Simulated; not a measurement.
## Run report: AlNH5O2F, molecular dynamics (part 1 of 5)

System: AlNH5O2F.
Method: RKS r2SCANh/def2-SVP.

It belongs to a series of runs on one base structure; here: dynamics from the highest image of the converged band. Figures and captions count atoms from 1; the log counts them from 0 in places.

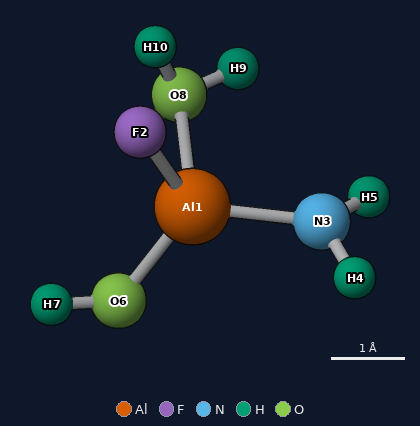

**Figure 1.** The structure as given in the input (ball-and-stick view, seen at a tilt; atoms are numbered from 1 in the order of the input). Sticks mark near contacts.

Input
```yaml
crystal:
  periodic: [false, false, false]
  atoms:
    - { symbol: Al, position_ang: [0.034719, -0.021065, 0.064999] }
    - { symbol: F, position_ang: [-0.132898, -0.674621, 1.625247] }
    - { symbol: "N", position_ang: [1.650398, 0.047482, -0.69146] }
    - { symbol: H, position_ang: [1.972147, -0.681056, -1.31815] }
    - { symbol: H, position_ang: [2.197333, 0.877561, -0.880598] }
    - { symbol: O, position_ang: [-1.357312, -0.213122, -0.90934] }
    - { symbol: H, position_ang: [-2.186051, -0.536884, -0.555386] }
    - { symbol: O, position_ang: [0.003598, 1.754363, 0.965539] }
    - { symbol: H, position_ang: [0.774613, 2.325891, 0.862599] }
    - { symbol: H, position_ang: [-0.001646, 1.43955, 1.886346] }
basis:
  gaussian: { orbitals: def2-SVP }
hamiltonian:
  xc: r2scanh
md:
  timestep: 0.5
  n_steps: 200
  ensemble: nve
  temperature: 300.0
  initial_velocities: maxwell_boltzmann
  seed: 9594
```

Hardware: 4 threads of Arm Neoverse V2, 24 GiB of memory available, shared host.

Command:
```bash
dft run input.yaml --threads 4 --pin off --max-ram 5120MiB --backend cpu --events-out ev --progress --plain --runs-dir out
```

The program's output
```
Engine: dft, aarch64-unknown-linux-gnu
Functional definition: r2SCANh
  parameter a = 0.1
  parameter k0 = 0.174
  parameter k1 = 0.065
  parameter a1 = 4.9479
  exchange = (1 - a)*r2scan_x(k0 = k0, k1 = k1, a1 = a1) + a*exact_x
  correlation = r2scan_c
1008 factors; integrals over basis functions are off by at most 3.8e-4 eV
mean field evaluation 1: about -14956.7901 eV, gradient 8.9e1 eV
mean field evaluation 2: about -14939.1378 eV, gradient 1.3e2 eV
mean field evaluation 4: about -14970.7147 eV, gradient 6.5e0 eV
mean field evaluation 8: about -14970.7954 eV, gradient 9.2e-2 eV
mean field -14970.79538586 eV, -550.1665828607 hartree, gradient 1.9e-5 eV, S^2 0.000000; 0 other end points of the search recorded, 0 dependent functions left out
the calculation of the forces begins
reference -14970.79539702 eV, -550.1665832710 hartree; 25, 25 occupied and 74, 74 virtual orbitals, 1008 factors
md step     0: t =     0.00 fs  T =   300.0 K  F+E_penalty+E_count = -14970.79538586 eV  E_kin = 0.310224 eV  conserved = -14970.48516186 eV  (24 SCF iters)
these checks for a lower state are left out or cut short: starts, cluster_reference, orbital_swaps, neighbouring_geometries, increment
1008 factors; integrals over basis functions are off by at most 4.0e-4 eV
mean field evaluation 16: about -14970.7689 eV, gradient 1.4e0 eV
mean field -14970.78538016 eV, -550.1662151580 hartree, gradient 3.7e-5 eV, S^2 0.000000; 0 other end points of the search recorded, 0 dependent functions left out
the calculation of the forces begins
reference -14970.78539131 eV, -550.1662155680 hartree; 25, 25 occupied and 74, 74 virtual orbitals, 1008 factors
md step     1: t =     0.50 fs  T =   290.6 K  F+E_penalty+E_count = -14970.78538016 eV  E_kin = 0.300488 eV  conserved = -14970.48489214 eV  (24 SCF iters)
[... from here on the SCF iterations and repeated set-up lines of each step are left out, up to the last step ...]
md step     2: t =     1.00 fs  T =   266.7 K  F+E_penalty+E_count = -14970.75988987 eV  E_kin = 0.275767 eV  conserved = -14970.48412318 eV  (25 SCF iters)
md step     3: t =     1.50 fs  T =   239.4 K  F+E_penalty+E_count = -14970.73085655 eV  E_kin = 0.247601 eV  conserved = -14970.48325580 eV  (24 SCF iters)
md step     4: t =     2.00 fs  T =   221.3 K  F+E_penalty+E_count = -14970.71160328 eV  E_kin = 0.228809 eV  conserved = -14970.48279419 eV  (24 SCF iters)
md step     5: t =     2.50 fs  T =   218.8 K  F+E_penalty+E_count = -14970.70922977 eV  E_kin = 0.226234 eV  conserved = -14970.48299593 eV  (24 SCF iters)
md step     6: t =     3.00 fs  T =   229.2 K  F+E_penalty+E_count = -14970.72074404 eV  E_kin = 0.237061 eV  conserved = -14970.48368350 eV  (25 SCF iters)
md step     7: t =     3.50 fs  T =   242.9 K  F+E_penalty+E_count = -14970.73563537 eV  E_kin = 0.251219 eV  conserved = -14970.48441673 eV  (24 SCF iters)
md step     8: t =     4.00 fs  T =   249.2 K  F+E_penalty+E_count = -14970.74246724 eV  E_kin = 0.257647 eV  conserved = -14970.48482021 eV  (25 SCF iters)
md step     9: t =     4.50 fs  T =   241.7 K  F+E_penalty+E_count = -14970.73473510 eV  E_kin = 0.249981 eV  conserved = -14970.48475373 eV  (24 SCF iters)
md step    10: t =     5.00 fs  T =   221.4 K  F+E_penalty+E_count = -14970.71324604 eV  E_kin = 0.228956 eV  conserved = -14970.48428980 eV  (24 SCF iters)
md step    11: t =     5.50 fs  T =   194.8 K  F+E_penalty+E_count = -14970.68511553 eV  E_kin = 0.201484 eV  conserved = -14970.48363142 eV  (24 SCF iters)
md step    12: t =     6.00 fs  T =   171.7 K  F+E_penalty+E_count = -14970.66056471 eV  E_kin = 0.177517 eV  conserved = -14970.48304737 eV  (25 SCF iters)
md step    13: t =     6.50 fs  T =   160.4 K  F+E_penalty+E_count = -14970.64863971 eV  E_kin = 0.165842 eV  conserved = -14970.48279796 eV  (24 SCF iters)
md step    14: t =     7.00 fs  T =   164.5 K  F+E_penalty+E_count = -14970.65314715 eV  E_kin = 0.170123 eV  conserved = -14970.48302400 eV  (24 SCF iters)
md step    15: t =     7.50 fs  T =   180.7 K  F+E_penalty+E_count = -14970.67052544 eV  E_kin = 0.186871 eV  conserved = -14970.48365483 eV  (25 SCF iters)
md step    16: t =     8.00 fs  T =   199.8 K  F+E_penalty+E_count = -14970.69101636 eV  E_kin = 0.206606 eV  conserved = -14970.48441015 eV  (24 SCF iters)
md step    17: t =     8.50 fs  T =   210.9 K  F+E_penalty+E_count = -14970.70303523 eV  E_kin = 0.218116 eV  conserved = -14970.48491971 eV  (25 SCF iters)
md step    18: t =     9.00 fs  T =   206.9 K  F+E_penalty+E_count = -14970.69888771 eV  E_kin = 0.213985 eV  conserved = -14970.48490248 eV  (24 SCF iters)
md step    19: t =     9.50 fs  T =   188.3 K  F+E_penalty+E_count = -14970.67902575 eV  E_kin = 0.194688 eV  conserved = -14970.48433755 eV  (25 SCF iters)
md step    20: t =    10.00 fs  T =   163.2 K  F+E_penalty+E_count = -14970.65224182 eV  E_kin = 0.168713 eV  conserved = -14970.48352911 eV  (25 SCF iters)
md step    21: t =    10.50 fs  T =   143.1 K  F+E_penalty+E_count = -14970.63095235 eV  E_kin = 0.147996 eV  conserved = -14970.48295626 eV  (25 SCF iters)
md step    22: t =    11.00 fs  T =   136.4 K  F+E_penalty+E_count = -14970.62396637 eV  E_kin = 0.141024 eV  conserved = -14970.48294219 eV  (24 SCF iters)
md step    23: t =    11.50 fs  T =   143.3 K  F+E_penalty+E_count = -14970.63161316 eV  E_kin = 0.148188 eV  conserved = -14970.48342520 eV  (24 SCF iters)
md step    24: t =    12.00 fs  T =   157.1 K  F+E_penalty+E_count = -14970.64654366 eV  E_kin = 0.162484 eV  conserved = -14970.48406012 eV  (26 SCF iters)
md step    25: t =    12.50 fs  T =   168.6 K  F+E_penalty+E_count = -14970.65883692 eV  E_kin = 0.174331 eV  conserved = -14970.48450611 eV  (24 SCF iters)
md step    26: t =    13.00 fs  T =   170.8 K  F+E_penalty+E_count = -14970.66127020 eV  E_kin = 0.176663 eV  conserved = -14970.48460712 eV  (24 SCF iters)
md step    27: t =    13.50 fs  T =   162.0 K  F+E_penalty+E_count = -14970.65194726 eV  E_kin = 0.167564 eV  conserved = -14970.48438287 eV  (24 SCF iters)
md step    28: t =    14.00 fs  T =   145.3 K  F+E_penalty+E_count = -14970.63417996 eV  E_kin = 0.150234 eV  conserved = -14970.48394614 eV  (24 SCF iters)
md step    29: t =    14.50 fs  T =   127.0 K  F+E_penalty+E_count = -14970.61475437 eV  E_kin = 0.131304 eV  conserved = -14970.48345004 eV  (25 SCF iters)
md step    30: t =    15.00 fs  T =   114.5 K  F+E_penalty+E_count = -14970.60144350 eV  E_kin = 0.118375 eV  conserved = -14970.48306865 eV  (25 SCF iters)
md step    31: t =    15.50 fs  T =   113.4 K  F+E_penalty+E_count = -14970.60018487 eV  E_kin = 0.117218 eV  conserved = -14970.48296713 eV  (26 SCF iters)
md step    32: t =    16.00 fs  T =   125.0 K  F+E_penalty+E_count = -14970.61250282 eV  E_kin = 0.129273 eV  conserved = -14970.48322994 eV  (25 SCF iters)
md step    33: t =    16.50 fs  T =   145.5 K  F+E_penalty+E_count = -14970.63428864 eV  E_kin = 0.150506 eV  conserved = -14970.48378310 eV  (25 SCF iters)
md step    34: t =    17.00 fs  T =   167.0 K  F+E_penalty+E_count = -14970.65706041 eV  E_kin = 0.172678 eV  conserved = -14970.48438212 eV  (24 SCF iters)
md step    35: t =    17.50 fs  T =   180.9 K  F+E_penalty+E_count = -14970.67178977 eV  E_kin = 0.187079 eV  conserved = -14970.48471127 eV  (24 SCF iters)
md step    36: t =    18.00 fs  T =   182.9 K  F+E_penalty+E_count = -14970.67369797 eV  E_kin = 0.189128 eV  conserved = -14970.48457041 eV  (25 SCF iters)
md step    37: t =    18.50 fs  T =   175.2 K  F+E_penalty+E_count = -14970.66517541 eV  E_kin = 0.181135 eV  conserved = -14970.48404038 eV  (25 SCF iters)
md step    38: t =    19.00 fs  T =   165.3 K  F+E_penalty+E_count = -14970.65443602 eV  E_kin = 0.170967 eV  conserved = -14970.48346873 eV  (25 SCF iters)
md step    39: t =    19.50 fs  T =   161.5 K  F+E_penalty+E_count = -14970.65026157 eV  E_kin = 0.167041 eV  conserved = -14970.48322058 eV  (25 SCF iters)
md step    40: t =    20.00 fs  T =   167.4 K  F+E_penalty+E_count = -14970.65652785 eV  E_kin = 0.173126 eV  conserved = -14970.48340160 eV  (25 SCF iters)
md step    41: t =    20.50 fs  T =   180.5 K  F+E_penalty+E_count = -14970.67052678 eV  E_kin = 0.186697 eV  conserved = -14970.48382972 eV  (24 SCF iters)
md step    42: t =    21.00 fs  T =   194.7 K  F+E_penalty+E_count = -14970.68557593 eV  E_kin = 0.201337 eV  conserved = -14970.48423931 eV  (25 SCF iters)
md step    43: t =    21.50 fs  T =   203.7 K  F+E_penalty+E_count = -14970.69506388 eV  E_kin = 0.210602 eV  conserved = -14970.48446193 eV  (25 SCF iters)
md step    44: t =    22.00 fs  T =   203.8 K  F+E_penalty+E_count = -14970.69520041 eV  E_kin = 0.210742 eV  conserved = -14970.48445794 eV  (25 SCF iters)
md step    45: t =    22.50 fs  T =   194.9 K  F+E_penalty+E_count = -14970.68581293 eV  E_kin = 0.201549 eV  conserved = -14970.48426407 eV  (24 SCF iters)
md step    46: t =    23.00 fs  T =   179.8 K  F+E_penalty+E_count = -14970.66985601 eV  E_kin = 0.185908 eV  conserved = -14970.48394775 eV  (24 SCF iters)
md step    47: t =    23.50 fs  T =   163.1 K  F+E_penalty+E_count = -14970.65230419 eV  E_kin = 0.168703 eV  conserved = -14970.48360163 eV  (24 SCF iters)
md step    48: t =    24.00 fs  T =   150.1 K  F+E_penalty+E_count = -14970.63860154 eV  E_kin = 0.155253 eV  conserved = -14970.48334817 eV  (24 SCF iters)
md step    49: t =    24.50 fs  T =   144.4 K  F+E_penalty+E_count = -14970.63268214 eV  E_kin = 0.149366 eV  conserved = -14970.48331656 eV  (24 SCF iters)
md step    50: t =    25.00 fs  T =   146.4 K  F+E_penalty+E_count = -14970.63500480 eV  E_kin = 0.151437 eV  conserved = -14970.48356754 eV  (24 SCF iters)
md step    51: t =    25.50 fs  T =   152.5 K  F+E_penalty+E_count = -14970.64174065 eV  E_kin = 0.157731 eV  conserved = -14970.48400925 eV  (24 SCF iters)
md step    52: t =    26.00 fs  T =   156.6 K  F+E_penalty+E_count = -14970.64629497 eV  E_kin = 0.161900 eV  conserved = -14970.48439512 eV  (24 SCF iters)
md step    53: t =    26.50 fs  T =   153.4 K  F+E_penalty+E_count = -14970.64307433 eV  E_kin = 0.158614 eV  conserved = -14970.48446065 eV  (24 SCF iters)
md step    54: t =    27.00 fs  T =   142.4 K  F+E_penalty+E_count = -14970.63137252 eV  E_kin = 0.147235 eV  conserved = -14970.48413717 eV  (24 SCF iters)
md step    55: t =    27.50 fs  T =   128.2 K  F+E_penalty+E_count = -14970.61625956 eV  E_kin = 0.132611 eV  conserved = -14970.48364898 eV  (24 SCF iters)
md step    56: t =    28.00 fs  T =   117.8 K  F+E_penalty+E_count = -14970.60519445 eV  E_kin = 0.121852 eV  conserved = -14970.48334198 eV  (24 SCF iters)
md step    57: t =    28.50 fs  T =   115.6 K  F+E_penalty+E_count = -14970.60290594 eV  E_kin = 0.119521 eV  conserved = -14970.48338470 eV  (25 SCF iters)
md step    58: t =    29.00 fs  T =   121.0 K  F+E_penalty+E_count = -14970.60881299 eV  E_kin = 0.125143 eV  conserved = -14970.48367025 eV  (24 SCF iters)
md step    59: t =    29.50 fs  T =   130.1 K  F+E_penalty+E_count = -14970.61847024 eV  E_kin = 0.134487 eV  conserved = -14970.48398301 eV  (25 SCF iters)
md step    60: t =    30.00 fs  T =   137.9 K  F+E_penalty+E_count = -14970.62678068 eV  E_kin = 0.142600 eV  conserved = -14970.48418083 eV  (24 SCF iters)
md step    61: t =    30.50 fs  T =   141.3 K  F+E_penalty+E_count = -14970.63031242 eV  E_kin = 0.146085 eV  conserved = -14970.48422704 eV  (26 SCF iters)
md step    62: t =    31.00 fs  T =   139.2 K  F+E_penalty+E_count = -14970.62804042 eV  E_kin = 0.143898 eV  conserved = -14970.48414195 eV  (24 SCF iters)
md step    63: t =    31.50 fs  T =   132.6 K  F+E_penalty+E_count = -14970.62111246 eV  E_kin = 0.137146 eV  conserved = -14970.48396603 eV  (24 SCF iters)
md step    64: t =    32.00 fs  T =   124.2 K  F+E_penalty+E_count = -14970.61220209 eV  E_kin = 0.128450 eV  conserved = -14970.48375252 eV  (24 SCF iters)
md step    65: t =    32.50 fs  T =   117.1 K  F+E_penalty+E_count = -14970.60461257 eV  E_kin = 0.121040 eV  conserved = -14970.48357223 eV  (26 SCF iters)
md step    66: t =    33.00 fs  T =   113.7 K  F+E_penalty+E_count = -14970.60111414 eV  E_kin = 0.117605 eV  conserved = -14970.48350888 eV  (25 SCF iters)
md step    67: t =    33.50 fs  T =   115.1 K  F+E_penalty+E_count = -14970.60264550 eV  E_kin = 0.119021 eV  conserved = -14970.48362455 eV  (24 SCF iters)
md step    68: t =    34.00 fs  T =   119.5 K  F+E_penalty+E_count = -14970.60743906 eV  E_kin = 0.123542 eV  conserved = -14970.48389680 eV  (24 SCF iters)
md step    69: t =    34.50 fs  T =   123.1 K  F+E_penalty+E_count = -14970.61147048 eV  E_kin = 0.127289 eV  conserved = -14970.48418186 eV  (25 SCF iters)
md step    70: t =    35.00 fs  T =   122.3 K  F+E_penalty+E_count = -14970.61069079 eV  E_kin = 0.126417 eV  conserved = -14970.48427373 eV  (24 SCF iters)
md step    71: t =    35.50 fs  T =   116.0 K  F+E_penalty+E_count = -14970.60404060 eV  E_kin = 0.119970 eV  conserved = -14970.48407109 eV  (24 SCF iters)
md step    72: t =    36.00 fs  T =   107.4 K  F+E_penalty+E_count = -14970.59480199 eV  E_kin = 0.111091 eV  conserved = -14970.48371065 eV  (24 SCF iters)
md step    73: t =    36.50 fs  T =   101.5 K  F+E_penalty+E_count = -14970.58848601 eV  E_kin = 0.105009 eV  conserved = -14970.48347667 eV  (24 SCF iters)
md step    74: t =    37.00 fs  T =   101.7 K  F+E_penalty+E_count = -14970.58867599 eV  E_kin = 0.105151 eV  conserved = -14970.48352481 eV  (24 SCF iters)
md step    75: t =    37.50 fs  T =   107.3 K  F+E_penalty+E_count = -14970.59473128 eV  E_kin = 0.110987 eV  conserved = -14970.48374460 eV  (24 SCF iters)
md step    76: t =    38.00 fs  T =   115.4 K  F+E_penalty+E_count = -14970.60329157 eV  E_kin = 0.119367 eV  conserved = -14970.48392429 eV  (24 SCF iters)
md step    77: t =    38.50 fs  T =   123.2 K  F+E_penalty+E_count = -14970.61136476 eV  E_kin = 0.127396 eV  conserved = -14970.48396861 eV  (25 SCF iters)
md step    78: t =    39.00 fs  T =   129.6 K  F+E_penalty+E_count = -14970.61789627 eV  E_kin = 0.133974 eV  conserved = -14970.48392264 eV  (25 SCF iters)
md step    79: t =    39.50 fs  T =   134.8 K  F+E_penalty+E_count = -14970.62329691 eV  E_kin = 0.139434 eV  conserved = -14970.48386297 eV  (25 SCF iters)
md step    80: t =    40.00 fs  T =   139.8 K  F+E_penalty+E_count = -14970.62836266 eV  E_kin = 0.144538 eV  conserved = -14970.48382442 eV  (24 SCF iters)
md step    81: t =    40.50 fs  T =   145.0 K  F+E_penalty+E_count = -14970.63369644 eV  E_kin = 0.149892 eV  conserved = -14970.48380418 eV  (25 SCF iters)
md step    82: t =    41.00 fs  T =   150.7 K  F+E_penalty+E_count = -14970.63967086 eV  E_kin = 0.155877 eV  conserved = -14970.48379417 eV  (24 SCF iters)
md step    83: t =    41.50 fs  T =   157.3 K  F+E_penalty+E_count = -14970.64648991 eV  E_kin = 0.162685 eV  conserved = -14970.48380458 eV  (25 SCF iters)
md step    84: t =    42.00 fs  T =   164.5 K  F+E_penalty+E_count = -14970.65401655 eV  E_kin = 0.170154 eV  conserved = -14970.48386257 eV  (24 SCF iters)
md step    85: t =    42.50 fs  T =   171.6 K  F+E_penalty+E_count = -14970.66140356 eV  E_kin = 0.177424 eV  conserved = -14970.48398004 eV  (24 SCF iters)
md step    86: t =    43.00 fs  T =   176.9 K  F+E_penalty+E_count = -14970.66700152 eV  E_kin = 0.182894 eV  conserved = -14970.48410788 eV  (24 SCF iters)
md step    87: t =    43.50 fs  T =   178.9 K  F+E_penalty+E_count = -14970.66917089 eV  E_kin = 0.185039 eV  conserved = -14970.48413208 eV  (24 SCF iters)
md step    88: t =    44.00 fs  T =   177.9 K  F+E_penalty+E_count = -14970.66793010 eV  E_kin = 0.183957 eV  conserved = -14970.48397279 eV  (24 SCF iters)
md step    89: t =    44.50 fs  T =   176.2 K  F+E_penalty+E_count = -14970.66594690 eV  E_kin = 0.182224 eV  conserved = -14970.48372312 eV  (24 SCF iters)
md step    90: t =    45.00 fs  T =   177.3 K  F+E_penalty+E_count = -14970.66701259 eV  E_kin = 0.183389 eV  conserved = -14970.48362379 eV  (24 SCF iters)
md step    91: t =    45.50 fs  T =   182.5 K  F+E_penalty+E_count = -14970.67255310 eV  E_kin = 0.188745 eV  conserved = -14970.48380831 eV  (24 SCF iters)
md step    92: t =    46.00 fs  T =   189.2 K  F+E_penalty+E_count = -14970.67978142 eV  E_kin = 0.195664 eV  conserved = -14970.48411770 eV  (25 SCF iters)
md step    93: t =    46.50 fs  T =   193.2 K  F+E_penalty+E_count = -14970.68400101 eV  E_kin = 0.199739 eV  conserved = -14970.48426180 eV  (25 SCF iters)
md step    94: t =    47.00 fs  T =   192.1 K  F+E_penalty+E_count = -14970.68281312 eV  E_kin = 0.198691 eV  conserved = -14970.48412236 eV  (24 SCF iters)
md step    95: t =    47.50 fs  T =   187.7 K  F+E_penalty+E_count = -14970.67796972 eV  E_kin = 0.194143 eV  conserved = -14970.48382698 eV  (24 SCF iters)
md step    96: t =    48.00 fs  T =   183.8 K  F+E_penalty+E_count = -14970.67366489 eV  E_kin = 0.190084 eV  conserved = -14970.48358053 eV  (24 SCF iters)
md step    97: t =    48.50 fs  T =   183.8 K  F+E_penalty+E_count = -14970.67354490 eV  E_kin = 0.190052 eV  conserved = -14970.48349324 eV  (24 SCF iters)
md step    98: t =    49.00 fs  T =   189.0 K  F+E_penalty+E_count = -14970.67895980 eV  E_kin = 0.195410 eV  conserved = -14970.48355024 eV  (24 SCF iters)
md step    99: t =    49.50 fs  T =   198.6 K  F+E_penalty+E_count = -14970.68904793 eV  E_kin = 0.205368 eV  conserved = -14970.48368003 eV  (24 SCF iters)
md step   100: t =    50.00 fs  T =   210.7 K  F+E_penalty+E_count = -14970.70174526 eV  E_kin = 0.217921 eV  conserved = -14970.48382447 eV  (24 SCF iters)
md step   101: t =    50.50 fs  T =   223.1 K  F+E_penalty+E_count = -14970.71469101 eV  E_kin = 0.230729 eV  conserved = -14970.48396180 eV  (24 SCF iters)
md step   102: t =    51.00 fs  T =   233.6 K  F+E_penalty+E_count = -14970.72565117 eV  E_kin = 0.241566 eV  conserved = -14970.48408516 eV  (24 SCF iters)
md step   103: t =    51.50 fs  T =   240.4 K  F+E_penalty+E_count = -14970.73274202 eV  E_kin = 0.248579 eV  conserved = -14970.48416265 eV  (24 SCF iters)
md step   104: t =    52.00 fs  T =   242.6 K  F+E_penalty+E_count = -14970.73500525 eV  E_kin = 0.250885 eV  conserved = -14970.48412026 eV  (25 SCF iters)
md step   105: t =    52.50 fs  T =   241.3 K  F+E_penalty+E_count = -14970.73347704 eV  E_kin = 0.249572 eV  conserved = -14970.48390531 eV  (24 SCF iters)
md step   106: t =    53.00 fs  T =   240.0 K  F+E_penalty+E_count = -14970.73176525 eV  E_kin = 0.248157 eV  conserved = -14970.48360802 eV  (24 SCF iters)
md step   107: t =    53.50 fs  T =   242.8 K  F+E_penalty+E_count = -14970.73449652 eV  E_kin = 0.251024 eV  conserved = -14970.48347301 eV  (24 SCF iters)
md step   108: t =    54.00 fs  T =   251.4 K  F+E_penalty+E_count = -14970.74367297 eV  E_kin = 0.259988 eV  conserved = -14970.48368451 eV  (25 SCF iters)
md step   109: t =    54.50 fs  T =   263.0 K  F+E_penalty+E_count = -14970.75608831 eV  E_kin = 0.271962 eV  conserved = -14970.48412636 eV  (24 SCF iters)
md step   110: t =    55.00 fs  T =   271.4 K  F+E_penalty+E_count = -14970.76508485 eV  E_kin = 0.280629 eV  conserved = -14970.48445634 eV  (25 SCF iters)
md step   111: t =    55.50 fs  T =   271.9 K  F+E_penalty+E_count = -14970.76556296 eV  E_kin = 0.281135 eV  conserved = -14970.48442779 eV  (24 SCF iters)
md step   112: t =    56.00 fs  T =   264.6 K  F+E_penalty+E_count = -14970.75768870 eV  E_kin = 0.273606 eV  conserved = -14970.48408235 eV  (24 SCF iters)
```

The r2SCANh/def2-SVP dynamics run behind this (10 atoms in its input) took 5.9 min on 4 threads of Arm Neoverse V2. The machine was shared with other jobs. The program was a development build.
